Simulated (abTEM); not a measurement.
# Simulated microscope pictures of ZrB₂ along [100]

ZrB₂ in the hexagonal space group P6/mmm, with a = 3.172 Å and c = 3.530 Å. Multislice simulation (abTEM) with 200 keV electrons focused to a probe of 18 mrad half-angle, through 38 Å of crystal along [100], with the atoms at rest. The potential is that of free atoms plus the change by bonding from a PBE density from GPAW (a 550 eV cutoff and 8 × 8 × 7 k-points). Columns that are equal by symmetry are averaged.

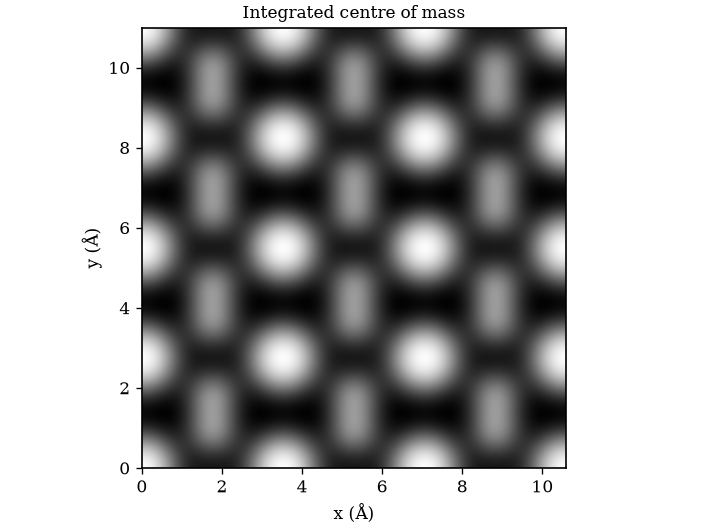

The integrated centre-of-mass signal is built from the deflection of the beam and is bright on the atoms; here the Zr column is the brightest and B the faintest of the columns. Some neighbouring columns of the same kind lie only 0.92 Å apart and run together in the picture.

Run time: 6.2 s on 1 thread of Arm Neoverse V2, shared host (abTEM, STEM image, ZrB2).
